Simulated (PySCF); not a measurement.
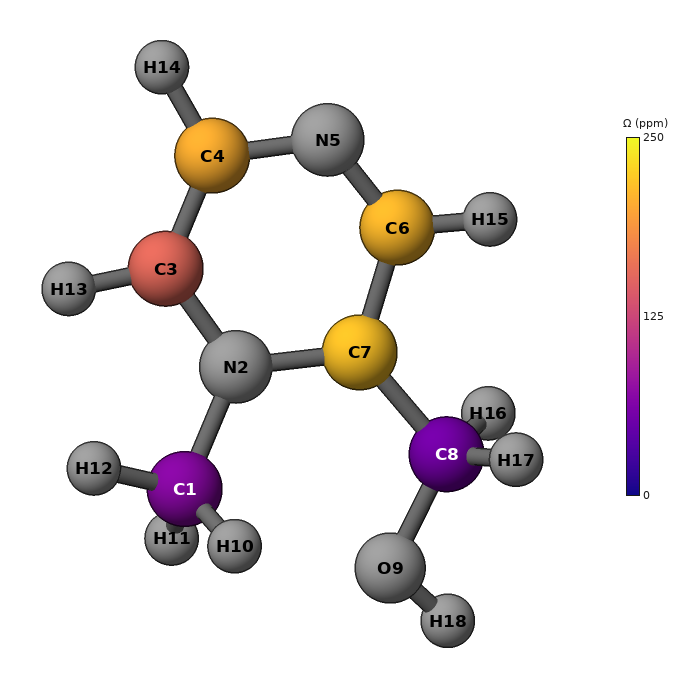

The C atoms are coloured by the span of their shielding tensor. State: charge +1, singlet. Geometry: a frame of a GFN2-xTB molecular-dynamics simulation, not a minimum. Method: GIAO PBE0/pcSseg-1 NMR shielding, non-relativistic, gas phase (PySCF 2.14.0). Principal shieldings σ11 ≤ σ22 ≤ σ33, span Ω = σ33 − σ11, skew κ = 3(σiso − σ22)/Ω.

Give the shielding tensors of the C atoms.

```tsv
atom	σ11	σ22	σ33	σiso	Ω	κ
C1	99.4	118.5	170.0	129.3	70.6	0.46
C3	−21.7	36.8	134.2	49.8	155.8	0.25
C4	−53.9	20.4	152.0	39.5	205.9	0.28
C6	−59.7	20.7	152.9	38.0	212.6	0.24
C7	−72.4	−25.5	145.7	15.9	218.0	0.57
C8	95.6	103.6	152.4	117.2	56.8	0.72
```

Shieldings and span in ppm.

The PBE0/pcSseg-1 NMR shielding run behind this (18 atoms in its input) needed 27 s of wall time on one thread of Arm Neoverse V1, with a peak memory of 0.93 GiB. The host was shared with other jobs.
